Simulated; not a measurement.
# Angle-resolved view of WS2 on MoS2, part 2 of 3

On which sheet do the band edges of WS2 on MoS2 lie? Spin–orbit coupling is left out of the bands unless a step names it.

DFT, PBE, plane-wave PAW, default files, scalar-relativistic.

So far, gap on the k-mesh (eV): step 2 (relaxation) 1.39.

## Step 3: Effective bands

The two sheets share one cell, so nothing needs unfolding; each state is weighed by the sheet it lies on.

Input file input.yaml:

```yaml
crystal:
  lattice:
    - [3.159, 0.0, 0.0]
    - [-1.5795, 2.7357742506, 0.0]
    - [0.0, 0.0, 23.3615070246]
  atoms:
    - { symbol: S, position: [0.0, 0.0, 0.708923929] }
    - { symbol: W, position: [0.3333333333, 0.6666666667, 0.6414140735] }
    - { symbol: S, position: [0.0, 0.0, 0.5740120543] }
    - { symbol: S, position: [0.0, 0.0, 0.4241007294] }
    - { symbol: Mo, position: [0.6666666667, 0.3333333333, 0.3572059506] }
    - { symbol: S, position: [0.0, 0.0, 0.2902474802] }
kpoints:
  mp_grid: { grid: [12, 12, 1] }
scf:
  occupations: { method: fermi_dirac, width: 0.02 }
  n_extra_bands: 8
hamiltonian:
  xc: pbe
  pseudopotentials: { kind: paw }
output:
  forces: true
  write_potential: true
  volumetric_format: []
  efg: { contact_densities: true }
  dos:
    projected: true
    de: 0.05
    e_range: [-30, 12]
    method: { smearing: { sigma: 0.12, scheme: gaussian } }
  eigenstates:
    kpoints:
      - [-0.33333333, -0.33333333, 0.0]
      - [-0.36666667, -0.31666667, 0.0]
      - [-0.4, -0.3, 0.0]
      - [-0.43333333, -0.28333333, 0.0]
      - [-0.46666667, -0.26666667, 0.0]
      - [0.5, -0.25, 0.0]
      # [... 40 more points ...]
      - [-0.36666667, -0.36666667, 0.0]
      - [-0.35, -0.35, 0.0]
    e_range: [-6.0, 4.0]
    unfold:
      supercell_matrix: [[1, 1, 0], [-1, 0, 0], [0, 0, 1]]
      layers: { axis: 3, edges: [0.000609, 0.49906, 0.998562] }
efield:
  axis: 3
  dipole_correction: true
```

Command:

```sh
dft run input.yaml --threads 4 --pin off --max-ram 12288MiB --backend cpu --events-out ev --progress --plain --runs-dir out
```

Numbers of over 12 decimals in the logs are rounded to 6 here.

Log:

```text
[...]
Mo, W: output.efg is read without spin–orbit coupling, which moves field gradients at and beside such atoms by some per cent and up to a factor of two; PAW files take it under magnetization.noncollinear and magnetization.spin_orbit
[...]
Crystal: 6 atoms, lattice volume = 201.897 Å³
Basis set: ecut = 420 eV, 3883 PW (Γ), exchange–correlation on 48×48×320 points (8 copies of the dense FFT grid, shifted against one another)
Bands: 34, of which v1, the nominal top of the filled ones, is band 26 counted from 1 (25 counted from 0)
Symmetry: 6 space group operations
[...]
k-points: 19 of 144 (time reversal used)
[...]
SCF iter   1: F=—  HF=-18954.188871 eV  |F-HF|=—  |Δ(HF+E_count)|=         —  Δρ=4.23e-3  dr2=5.74e-2  ethr=1.77e-3  p=0.009 e·Å  D=7.90e-3 V/Å  ΔV_dip=-0.18 eV  dr2_dipole=1.79e-4  V_vac-E_F(+/−)=4.86/5.05 eV  ⟨swp⟩=10.5  Hψ=3699  notcnv=0
[...]
SCF iter  10: F=-18954.195942 eV  HF=-18954.195942 eV  |F-HF|=7.73e-8  |Δ(HF+E_count)|=   3.76e-7  Δρ=3.47e-6  dr2=1.29e-8  ethr=1.92e-10  p=0.001 e·Å  D=8.31e-4 V/Å  ΔV_dip=-0.02 eV  dr2_dipole=5.49e-10  V_vac-E_F(+/−)=4.86/4.88 eV  ⟨swp⟩=18.5  Hψ=5737  notcnv=0
SCF 1 converged in 10 iterations: F = -18954.195942 eV  dr2 = 1.29e-8
[...]
NSCF: frozen V_eff on 48 k-points
efield: sawtooth ramp at fractional position 0.9496 (kept from the solve that this one continues, or follows in the run), width 0.1000; the density the first Hamiltonian is built on has a dipole p = 0.001 e·Å; the dipole correction subtracts the counter field D = 8.31e-4 V/Å, which shifts the + side's vacuum level by -0.02 eV against the − side's; the planar-averaged density in the ramp window peaks in size at 3.8e-6 e/Å³
WARN: The input density's exchange-correlation potential varies sharply where the density is thin. Do not read a vacuum level from v_tot or v_xc, or from such a field of the output density. On a cell that repeats whose density bears no net charge and no dipole along the vacuum's axis use v_es (v_loc + v_h of the components); under efield.dipole_correction with no amplitude use v_es + v_field, which holds any external [...]
SCF converged after 10 iterations
Free energy (F): -18954.195942 eV
[...]
Internal energy: -18954.195942 eV  (E = F + TS)
E sigma→0 (E₀):  -18954.195942 eV
Fermi energy:    3.843196 eV
Dipole field:    D = 0.000863 V/Å  (p = 0.000962 e·Å, saw-weighted, corrected)
Work function:   Φ+ = 4.8628 eV   Φ− = 4.8829 eV
[...]
--- Forces (eV/Å), atoms counted from 1 ---
  atom   1  S      0.00000000     0.00000000     0.08942777
  atom   2  W     -0.00000000     0.00000000     0.06892915
  atom   3  S     -0.00000000    -0.00000000    -0.00056215
  atom   4  S      0.00000000     0.00000000     0.02857768
  atom   5  Mo    -0.00000000     0.00000000    -0.04926536
  atom   6  S      0.00000000     0.00000000    -0.13712020
  max |Σ_I F_I| component: 1.31e-5 eV/Å
--- PAW observables at the nuclei: V_zz in 10²¹ V/m², potentials from the cell's mean, atoms counted from 1 ---
  atom   1  S  V_zz =    -4.619758   η = 0.0000   by run symmetry: allowed
            electrostatic potential = -1629.033197 V   contact ρ = 19770.466434 e/Å³
  atom   2  W  V_zz =   -16.727788   η = 0.0000   by run symmetry: allowed
            electrostatic potential = -14796.390157 V   contact ρ = 8821986.832512 e/Å³
  atom   3  S  V_zz =    -4.505158   η = 0.0000   by run symmetry: allowed
            electrostatic potential = -1629.050734 V   contact ρ = 19770.611601 e/Å³
  atom   4  S  V_zz =    -5.495719   η = 0.0000   by run symmetry: allowed
            electrostatic potential = -1628.986863 V   contact ρ = 19771.340854 e/Å³
  atom   5  Mo V_zz =    -7.360593   η = 0.0000   by run symmetry: allowed
            electrostatic potential = -6343.415549 V   contact ρ = 595254.949392 e/Å³
  atom   6  S  V_zz =    -5.643642   η = 0.0000   by run symmetry: allowed
            electrostatic potential = -1628.968389 V   contact ρ = 19771.191568 e/Å³
--- Band table (eV; the first three rows and the last of 19) ---
  k-point 0: bands = [... 22 lower, 1.4489, 1.4489, 2.6228, 3.1534, 5.6189, 5.6189, 5.8593, 5.8593, ... 4 higher]
  k-point 1: bands = [... 22 lower, 1.4855, 1.7766, 2.5976, 3.0683, 5.4790, 5.5648, 5.7430, 5.8007, ... 4 higher]
  k-point 2: bands = [... 22 lower, 1.4394, 1.8476, 2.4216, 2.7293, 5.0669, 5.3576, 5.4693, 5.5382, ... 4 higher]
  k-point 18: bands = [... 22 lower, 0.4075, 0.8070, 2.7899, 3.0161, 4.5453, 4.9387, 5.8297, 6.2865, ... 4 higher]
```

It took 13 s on 4 threads of Arm Neoverse V2, shared host; peak memory 0.66 GiB; 48 s of CPU time.

Numbers from this step:

```yaml
free_energy: -18954.1959 eV
zero_of_energy: valence-band maximum
share_of_occupied_states_in_no_projected_shell: 0.0118 of the occupied states in the window
ionisation_potential_lower_face: 5.572 eV
```

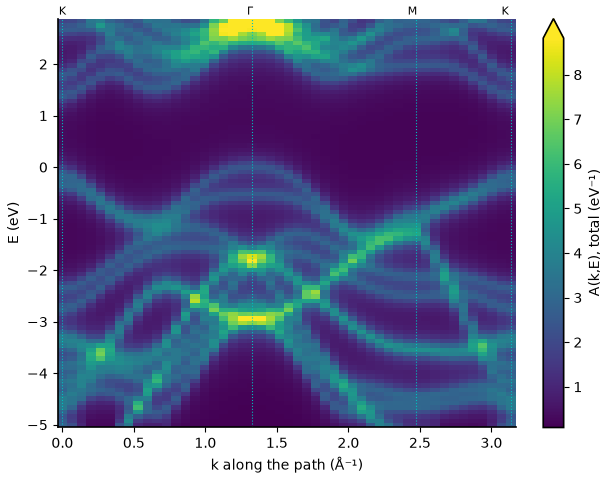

A(k,E), total over k along the path and E. Zero: valence-band maximum.

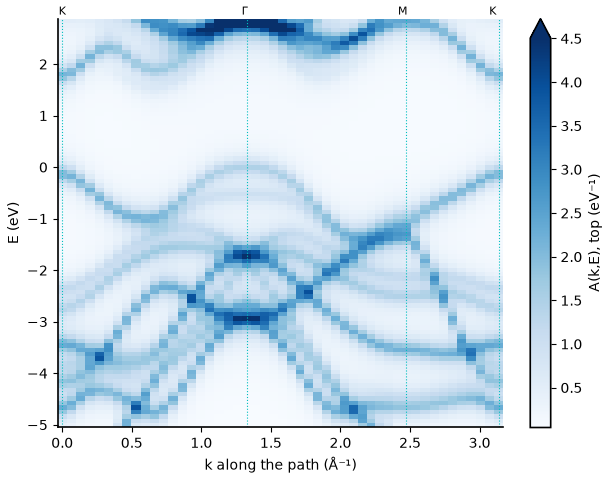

A(k,E), top over k along the path and E. Zero: valence-band maximum.

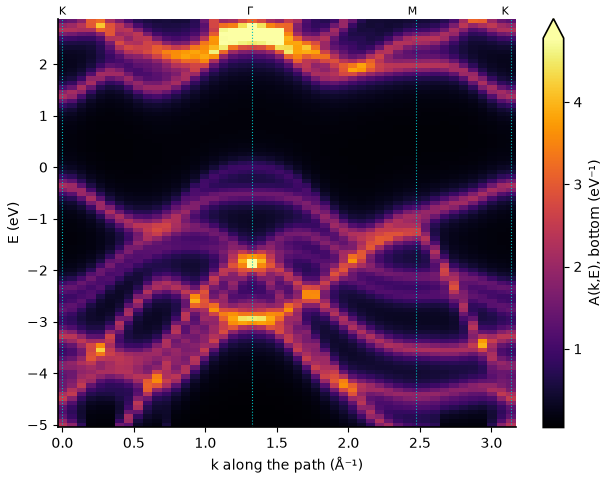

A(k,E), bottom over k along the path and E. Zero: valence-band maximum.

Peaks of A(k,E) at the labelled points: for each region the eleven nearest the zero at most, each over 6 % of that point's highest, and the highest may be left out; weight and spread sum the levels within three half widths or 0.3 eV, so near peaks share levels. Peaks of the spectral function, the first 40 of 63 rows:

```
point  weight on  E (eV)  A (1/eV)  weight near the peak  rms spread of levels (eV)
    K      total   -3.85     3.189                     3                      0.299
    K      total   -3.37     3.831                     2                       0.08
    K      total   -2.75     2.766                     2                        0.2
    K      total   -2.35     2.579                     2                        0.2
    K      total   -0.33     2.911                     2                      0.113
    K      total   -0.17     2.913                     2                      0.113
    K      total    1.39     2.512                     2                      0.197
    K      total    1.77     2.547                     2                      0.197
    K      total    2.69     2.625                     2                      0.228
    K        top   -4.67     2.294                 1.002                       0.03
    K        top   -4.15     1.845                 1.006                      0.149
    K        top   -3.85     1.306                 2.001                      0.331
    K        top   -3.43     2.365                 1.324                      0.178
    K        top   -2.75     1.388                 0.996                      0.199
    K        top   -2.35     1.219                 0.996                      0.199
    K        top   -0.13     2.154                     1                      0.006
    K        top    1.79     2.177                     1                      0.006
    K     bottom   -4.47     2.534                 1.326                      0.136
    K     bottom   -4.19     1.495                 1.994                      0.284
    K     bottom   -3.85     1.883                 0.999                       0.15
    K     bottom   -3.27     2.395                     1                      0.008
    K     bottom   -2.75     1.378                 1.004                      0.199
    K     bottom   -2.35      1.36                 1.004                      0.199
    K     bottom   -0.37     2.168                     1                      0.007
    K     bottom    1.39     2.193                     1                      0.001
    K     bottom    2.67      2.29                 0.991                          0
    Γ      total   -2.95     9.108                     5                      0.122
    Γ      total   -1.81     8.873                     5                      0.076
    Γ      total   -0.53     2.508                     1                          0
    Γ      total   -0.01      2.43                     1                          0
    Γ      total    2.79     10.36                     8                      0.173
    Γ        top   -2.95     4.579                 2.584                      0.127
    Γ        top   -1.71     4.705                 2.416                      0.073
    Γ        top   -0.53     0.996                 0.367                          0
    Γ        top   -0.01      1.47                 0.631                          0
    Γ     bottom   -2.95     4.528                 2.416                      0.115
    Γ     bottom   -1.85     5.432                 2.584                      0.029
    Γ     bottom   -0.53     1.512                 0.633                          0
    Γ     bottom   -0.01     0.961                 0.369                          0
    Γ     bottom    2.49     5.478                     4                      0.127
```

The DOS has structure finer than the step of the table below, so its rows give means over 1 eV, whole bins alone (the curve runs from -16.7 to 2.56 eV). Peaks (eV: height): total -12.5: 9.19, -5.7: 6.38, -3.5: 9.88, -2.0: 7.04; S 3p -5.4: 3.86, -4.2: 3.75, -3.5: 6.33, -1.9: 5.16; Mo 4d -3.5: 1.83, -1.1: 1.91, 2.0: 3.08, 2.3: 2.97; S 3s -12.5: 7.37; W 5d -5.8: 1.13, -4.5: 1.10, -3.5: 1.35, -1.0: 1.70.

* holds the states left over by the projection beside any projected weight of its own, shared among the starred shells. Table of DOS by E, zero at the valence-band maximum; means over each step; 7 of 9 lines; values in states/eV/cell:

```
E (eV)  total     S 3p    Mo 4d     S 3s     W 5d     W 6s   Mo 5p*
   -16      0        0        0        0        0        0        0
   -15  0.248  0.00789   8.7e-5    0.143  0.00112   0.0821   3.8e-5
   -14   1.09   0.0485  0.00817    0.699   0.0155    0.143  0.00363
   -13   5.09    0.155    0.232     4.11    0.327   0.0851   0.0259
   -12   1.57   0.0227    0.182     1.25   0.0912  0.00122  0.00643
   -11      0        0        0        0        0        0        0
   -10      0        0        0        0        0        0        0
    -9      0        0        0        0        0        0        0
    -8      0        0        0        0        0        0        0
    -7  0.221    0.136   9.3e-4   0.0126   0.0449   0.0223  0.00164
    -6   3.63     2.17    0.487    0.110    0.612    0.125   0.0295
    -5   3.87     2.45    0.553    0.182    0.521   0.0679   0.0341
    -4   5.58     3.45    0.903    0.279    0.724   0.0392   0.0549
    -3   4.24     2.57    0.818   0.0559    0.701  0.00832   0.0425
    -2   5.61     4.06    0.663    0.138    0.606  0.00871   0.0590
    -1   4.29     1.81     1.22   0.0620     1.06   0.0233   0.0551
     0  0.557    0.160    0.124   0.0104    0.249  0.00264  0.00565
     1  0.108   0.0330   0.0625  0.00113  0.00507   5.0e-5  0.00195
     2   5.43     1.78     2.33   0.0778    0.983   0.0273   0.0972
```

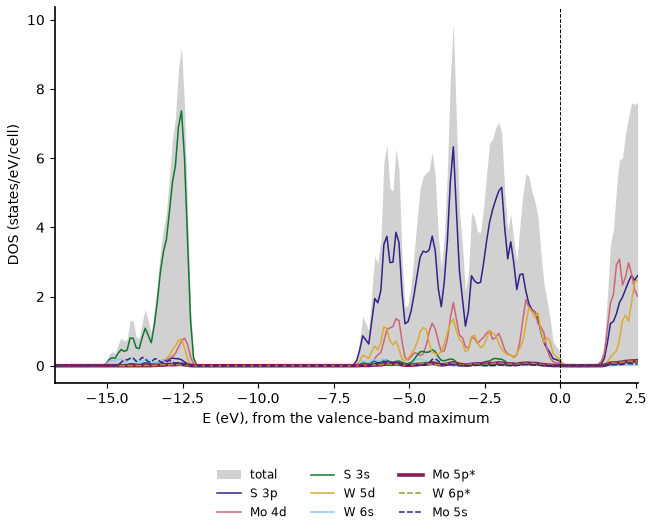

DOS against E.

This run's widths, added to any smearing of the DOS itself: Gaussian 0.6 eV, Lorentzian 0.2 eV. Table of intensity by binding energy, zero at the valence-band maximum; values in % of the maximum within 13 eV:

```
binding energy (eV)  21.2 eV  100 eV  400 eV  1486.7 eV  9251.7 eV
                0.0     22.1    9.74    8.07       12.3       7.71
                2.5     91.5    83.3    59.9       47.3       24.7
                5.0     61.8    59.1    43.7       34.6       20.1
                7.5     2.38    2.37    1.75       1.43      0.945
               10.0    0.468   0.962   0.860      0.817      0.730
               12.5        -    83.4    84.7       87.4       88.5
               15.0        -    6.31    6.15       5.30       6.15
```

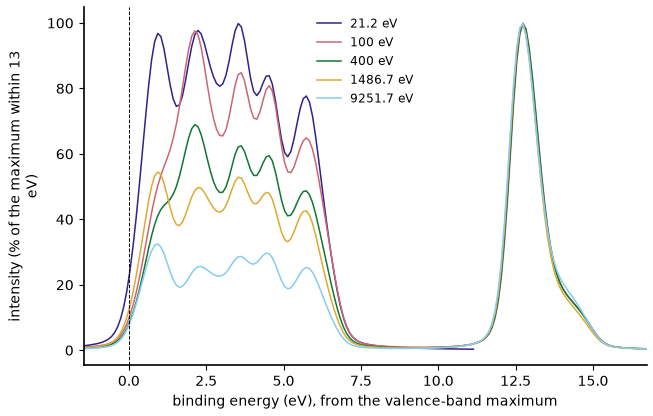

Intensity, plotted against binding energy.

Maxima picked by a test of local sharpness, so broad peaks and shoulders can be missing; peaks within 0.45 eV of a curve's cut are left out. Valence peaks, by row:

```
photon energy (eV)  binding energy (eV)  height (% of the maximum within 13 eV)  main shell  its share (%)
              21.2                 5.71                                   77.79        W 5d          57.32
              21.2                 4.51                                   84.17        W 5d          54.86
              21.2                 3.56                                     100        W 5d             56
              21.2                 2.26                                   97.74        W 5d          49.56
              21.2               0.9602                                   96.99        W 5d          74.11
               100                12.76                                     100        S 3s          91.08
               100                 5.76                                   64.89        S 3p          80.17
               100                 4.51                                   80.87        S 3p          77.71
               100                 3.61                                   85.04        S 3p          82.52
               100                 2.16                                   97.64        S 3p          86.42
               400                12.76                                     100        S 3s          91.58
               400                 5.71                                   48.81        S 3p          70.35
               400                 4.51                                   59.59        S 3p          68.25
               400                 3.61                                   62.64        S 3p             73
               400                 2.16                                      69        S 3p          78.64
              1487                12.71                                     100        S 3s          82.53
              1487                 5.71                                   42.71        W 5d          56.48
              1487                 4.46                                   48.34        W 5d          51.59
              1487                 3.56                                   53.02        W 5d          57.14
              1487                 2.26                                   49.82        W 5d          52.61
              1487               0.9602                                   54.52        W 5d          71.31
              9252                12.71                                     100        S 3s          87.44
              9252                 5.76                                    25.3        W 5d           66.2
              9252                 4.46                                   29.73        W 5d          58.12
              9252                 3.61                                   28.72        W 5d          72.35
              9252                 2.31                                   25.63        W 5d          71.56
              9252               0.9102                                   32.53        W 5d          83.62
```

The planar mean, electrostatic potential oscillates, so the rows of the table below give means over windows of 1 Å about each position, cut where the curve ends. Its maxima inside the range that stand out by 2 % of the span (Å: eV): 7.4: -6.56, 9.2: -6.68, 11.7: 5.08, 14.0: -6.89, 15.9: -6.77. Its minima: 6.9: -8.25, 8.3: -19.0, 9.8: -8.29, 13.6: -8.33, 15.0: -17.9, 16.4: -8.30.

From the valence-band maximum. Table of planar mean, electrostatic potential by z; means over each step:

```
z (Å)  planar mean, electrostatic potential (eV)
    0                                       5.56
    1                                       5.57
    2                                       5.57
    3                                       5.57
    4                                       5.56
    5                                       5.28
    6                                     0.0295
    7                                      -7.60
    8                                      -14.2
    9                                      -10.6
   10                                      -6.91
   11                                       2.97
   12                                       4.46
   13                                      -4.23
   14                                      -8.32
   15                                      -15.7
   16                                      -8.15
   17                                      -3.90
   18                                       4.72
   19                                       5.52
   20                                       5.55
   21                                       5.55
   22                                       5.55
   23                                       5.56
```

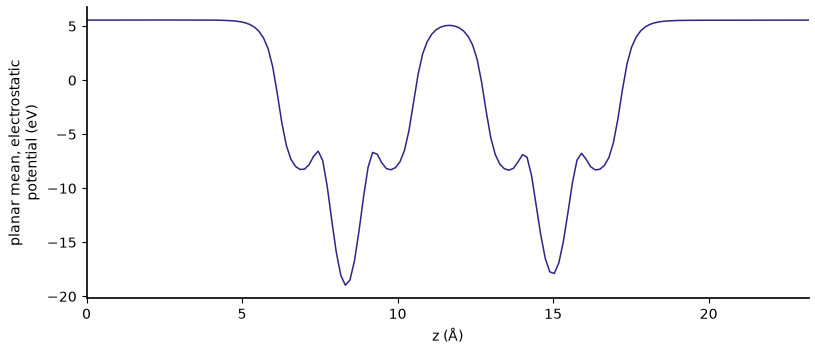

Planar mean, electrostatic potential, plotted against z.

The intensity has structure finer than the step of the table below, so its rows give means over 2 eV, whole bins alone (the curve runs from -16.7 to 1.46 eV). Peaks (eV: height): S K-beta -2.1: 100.0; S K-beta, E along x -3.5: 97.1; S K-beta, E along y -3.5: 97.1; S K-beta, E along z -4.2: 104, -1.9: 125; S L2,3 -12.7: 99.7.

Shapes are the site's partial DOS without matrix elements, which overweights lines from ligand s bands. The intensity by emission energy less the core level's binding energy, zero at the valence-band maximum; means over each step; values in % of the unpolarised maximum:

```
emission energy less the core level's binding energy (eV)  S K-beta  S K-beta, E along x  S K-beta, E along y  S K-beta, E along z  S L2,3  W L-beta5  Mo L-beta2
                                                      -14      2.16                 1.96                 1.96                 2.55    26.7       18.1        10.2
                                                      -12      2.29                 2.07                 2.07                 2.74    42.0       23.3        17.0
                                                      -10      1.55                 1.57                 1.57                 1.52   0.199       25.9        8.08
                                                       -8      5.25                 5.63                 5.63                 4.50   0.104       40.6        14.4
                                                       -6      51.0                 55.9                 55.9                 41.1    2.13       70.5        53.8
                                                       -4      86.1                 84.5                 84.5                 89.2    4.69       95.0        92.0
                                                       -2      86.8                 78.0                 78.0                  104    2.24       95.9        95.9
                                                        0      20.3                 16.7                 16.7                 27.4   0.474       69.1        53.5
```

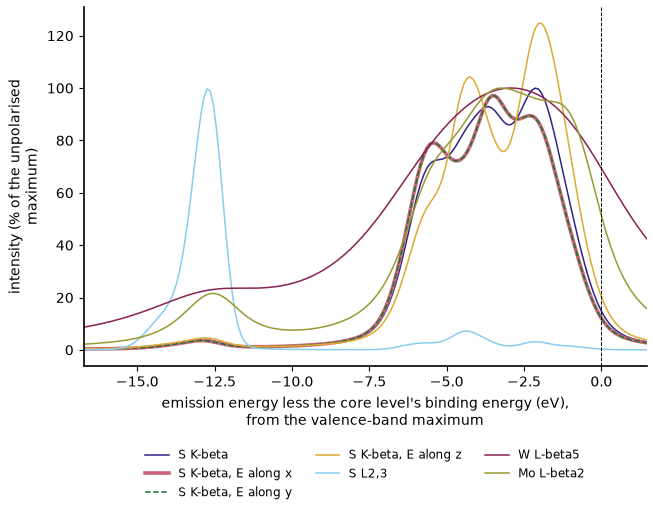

Intensity, plotted against emission energy less the core level's binding energy.

(Continued in part 3 of 3.)

[Logs are printed without paths, hosts, clocks, repeated set-up lines and the standing remarks that a program may print on its own settings, such as how far it seeks lower states.]

[Hosts, paths, dates, database ids (printed as entryN), source tags and the programs' standing remarks are cut or masked in the printed files.]

[Maps of the electrostatic potential energy from the program leave out the sawtooth potential of an applied field or a dipole correction, so their vacuum need not be flat; work functions include it.]
